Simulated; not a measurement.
# Structure: Honeycomb SiC monolayer

Honeycomb SiC monolayer; a = 3.091 Å in the plane. Cell and atoms were relaxed with PBE with D3(BJ) dispersion.

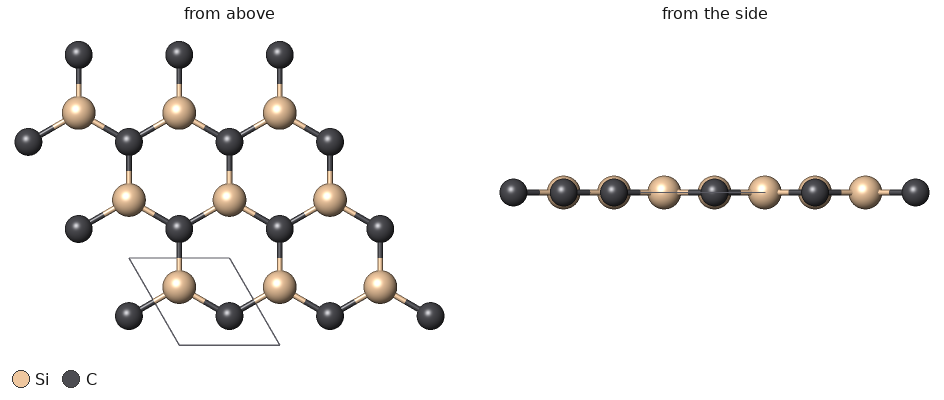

All atoms lie in one plane. Around each Si lie three C, in a flat triangle, 1.78 Å away.

Measured cost: 5.2 s on 4 threads of Arm Neoverse V1, shared host (cell relaxation, PBE-D3(BJ), SiC, 2 atoms, k-mesh 12×12×1, cutoff 420 eV).
